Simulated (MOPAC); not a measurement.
**C5H10O2 (isovaleric acid) at AM1**

What is the vertical ionisation energy of C5H10O2 (isovaleric acid) at AM1? 

Program for the calculation: MOPAC 23.2.5.

7 further runs of the same task are left out: 3 that didn't finish, 4 set aside as unsound or not needed.

## (1) The system as given

C5H10O2 has 17 atoms, charge 0, and is taken as a singlet. SMILES: `CC(C)CC(=O)O`. Geometry: optimised at AM1. This is one conformer, not always the lowest.

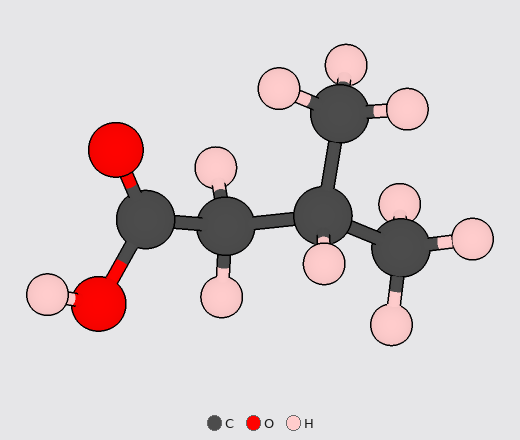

The structure, seen from a chosen angle (carbon dark grey, oxygen red, hydrogen pink).

## (2) The harmonic vibrations at AM1

The input, run.mop:

```
FORCE THERMO(298,398,100) AM1 AUX(PRECISION=9) THREADS=1
job C5H10O2

C     -0.038958 +1    -1.633691 +1    -1.116425 +1
C      0.338343 +1    -0.425145 +1    -0.284667 +1
C      1.030620 +1     0.614752 +1    -1.140038 +1
C     -0.909375 +1     0.149679 +1     0.376014 +1
C     -0.560478 +1     1.112015 +1     1.465825 +1
O     -0.072134 +1     2.243508 +1     1.395032 +1
O     -0.848524 +1     0.654972 +1     2.718772 +1
H     -0.482649 +1    -2.431009 +1    -0.472962 +1
H      0.867527 +1    -2.047012 +1    -1.620774 +1
H     -0.783375 +1    -1.354320 +1    -1.900434 +1
H      1.048173 +1    -0.756813 +1     0.525459 +1
H      1.233458 +1     1.536761 +1    -0.540845 +1
H      0.392501 +1     0.893557 +1    -2.013040 +1
H      1.998930 +1     0.213278 +1    -1.523895 +1
H     -1.526723 +1     0.698828 +1    -0.383672 +1
H     -1.529396 +1    -0.682317 +1     0.804421 +1
H     -0.604307 +1     1.325837 +1     3.377101 +1
```

Run with:

```
mopac run.mop
```

run.out:

```text
MOPAC v23.2.5
AM1 CALCULATION RESULTS
[...]
           Empirical Formula: C5 H10 O2  =    17 atoms
      MOLECULAR POINT GROUP   :   C1
[...]
 DIPOLE           X         Y         Z       TOTAL
 POINT-CHG.    -2.255    -0.356    -0.177     2.289
 HYBRID         0.504    -0.159     0.021     0.529
 SUM           -1.750    -0.515    -0.156     1.831
          GRADIENT NORM =   0.02011
[...]
          ZERO POINT ENERGY      93.145 KCAL/MOL
[...]
 FREQUENCY            13.39         C  2 -- C  3         +18.7% (999.0%)      0.0%
[...]
 FREQUENCY            73.94         C  2 -- C  4         +10.9% (638.5%)      0.0%
[...]
 FREQUENCY          3088.58         C  4 -- H 16         +50.4% ( 70.1%)     97.0%
[...]
 FREQUENCY          3153.09         C  3 -- H 14         +37.0% ( 58.6%)     97.0%
[...]
 FREQUENCY          3156.45         C  1 -- H  9         +33.7% ( 55.9%)     96.5%
[...]
 FREQUENCY          3430.42         O  7 -- H 17         +99.6% ( 99.9%)     99.9%
[...]
   TEMP. (K)   PARTITION FUNCTION   H.O.F.    ENTHALPY  HEAT CAPACITY ENTROPY
                                   KCAL/MOL   CAL/MOLE    CAL/K/MOL  CAL/K/MOL
 298.00  VIB.     0.6350D+03                  3462.6997    22.6055    24.4444
         ROT.     0.2721D+06                   888.2803     2.9808    27.8484
         INT.     0.1728D+09                  4350.9800    25.5863    52.2928
         TRA.     0.9979D+27                  1480.4672     4.9680    39.7787
         TOT.                     -120.332    5831.4472    30.5544    92.0715
 298.00  VIB.     0.6350D+03                  3462.6997    22.6055    24.4444
         ROT.     0.2721D+06                   888.2803     2.9808    27.8484
[...]
           FORCE CONSTANT IN CARTESIAN COORDINATES (Millidynes/A)
    ATOM   CHEMICAL       X               Y               Z
   NUMBER   SYMBOL  FORCE CONSTANT  FORCE CONSTANT  FORCE CONSTANT
      1       C        8.701393        8.272641        8.161459
      2       C        9.250462        9.085332        8.606116
      3       C        8.342273        8.580256        8.167936
      4       C        9.220537        8.826232        8.178816
      5       C       17.333028       13.825162        3.207709
      6       O       11.272078        7.532565        0.414848
      7       O        8.328091        9.807740        0.652485
      8       H        1.371484        4.723195        0.680703
      9       H        1.335628        1.941946        3.491257
     10       H        1.363730        1.454255        3.941528
[...]
 * JOB ENDED NORMALLY *
[...]
```

It took 0.24 s on 1 thread of Intel Xeon 6975P-C (Granite Rapids), shared host.

## (3) The doublet cation: the energy at AM1

The input, job.mop:

```
AM1 DISP UHF CHARGE=1 1SCF THREADS=1 AUX(PRECISION=6)
C5H10O2, AM1

C     -0.038958 1    -1.633691 1    -1.116425 1
C      0.338343 1    -0.425145 1    -0.284667 1
C      1.030620 1     0.614752 1    -1.140038 1
C     -0.909375 1     0.149679 1     0.376014 1
C     -0.560478 1     1.112015 1     1.465825 1
O     -0.072134 1     2.243508 1     1.395032 1
O     -0.848524 1     0.654972 1     2.718772 1
H     -0.482649 1    -2.431009 1    -0.472962 1
H      0.867527 1    -2.047012 1    -1.620774 1
H     -0.783375 1    -1.354320 1    -1.900434 1
H      1.048173 1    -0.756813 1     0.525459 1
H      1.233458 1     1.536761 1    -0.540845 1
H      0.392501 1     0.893557 1    -2.013040 1
H      1.998930 1     0.213278 1    -1.523895 1
H     -1.526723 1     0.698828 1    -0.383672 1
H     -1.529396 1    -0.682317 1     0.804421 1
H     -0.604307 1     1.325837 1     3.377101 1
```

Run with:

```
mopac job.mop
```

job.out, shortened:

```text
MOPAC v23.2.5
AM1 CALCULATION RESULTS
[...]
           Empirical Formula: C5 H10 O2  =    17 atoms
      MOLECULAR POINT GROUP   :   C1
[...]
     SCF FIELD WAS ACHIEVED
[...]
                              SUM =        123.23027 KCAL/MOL = FINAL HEAT OF FORMATION
          TOTAL ENERGY            =      -1409.70998 EV
          ELECTRONIC ENERGY       =      -5653.50985 EV
          CORE-CORE REPULSION     =       4243.79987 EV
          COSMO AREA              =        145.61 SQUARE ANGSTROMS
          COSMO VOLUME            =        139.01 CUBIC ANGSTROMS
          IONIZATION POTENTIAL    =         15.906210 EV
          ALPHA SOMO LUMO (EV)    =        -15.913 -6.573
          BETA  SOMO LUMO (EV)    =        -15.906 -9.666
          NO. OF ALPHA ELECTRONS  =         21
          NO. OF BETA  ELECTRONS  =         20
          MOLECULAR WEIGHT        =        102.1328         POINT GROUP:  C1
[...]
                             CARTESIAN COORDINATES
   1    C       -0.038958000    -1.633691000    -1.116425000
[...]
              NET ATOMIC CHARGES AND DIPOLE CONTRIBUTIONS
  ATOM NO.   TYPE          CHARGE      No. of ELECS.   s-Pop       p-Pop
    1          C          -0.214272        4.2143     1.22779     2.98648
    2          C          -0.110263        4.1103     1.21512     2.89515
    3          C          -0.232133        4.2321     1.23084     3.00129
    4          C          -0.149826        4.1498     1.24285     2.90697
    5          C           0.326964        3.6730     1.28687     2.38617
    6          O           0.121413        5.8786     1.91667     3.96192
    7          O          -0.134795        6.1348     1.87013     4.26467
    8          H           0.098097        0.9019     0.90190
    9          H           0.125142        0.8749     0.87486
   10          H           0.098935        0.9011     0.90107
   11          H           0.113711        0.8863     0.88629
   12          H           0.064627        0.9354     0.93537
[...]
 DIPOLE           X         Y         Z       TOTAL
 POINT-CHG.    -1.448     1.267     2.312     3.008
 HYBRID         0.071     0.835     0.780     1.145
 SUM           -1.377     2.102     3.092     3.984
[...]
                    (S**2)  =    0.759943
[...]
 * JOB ENDED NORMALLY *
[...]
```

It took 0.12 s on 1 thread of Intel Xeon 6975P-C (Granite Rapids), shared host.

## (4) Summary of results

Level: AM1.

| quantity | value |
| --- | --- |
| run 2, AM1: heat of formation | -120.3 kcal/mol |
| run 2, AM1: lowest harmonic wavenumber | 13 cm⁻¹ |
| run 2, AM1: highest harmonic wavenumber | 3430 cm⁻¹ |
| run 2, AM1: zero-point energy | 389.7 kJ/mol |
| doublet cation: total energy | -51.80589 Eh |
| doublet cation: HOMO energy (over α and β) | -15.91 eV |
| doublet cation: LUMO energy (over α and β) | -9.67 eV |
| doublet cation: heat of formation | 123.2 kcal/mol |
| doublet cation: ⟨S²⟩ | 0.760 |
| vertical ionisation energy (to the doublet cation) | 10.562 eV |

In words: The vertical ionisation energy comes to 10.56 eV (244 kcal/mol). All 45 modes (run 2, AM1) are real, though the softest (13 cm⁻¹) is within numerical noise.
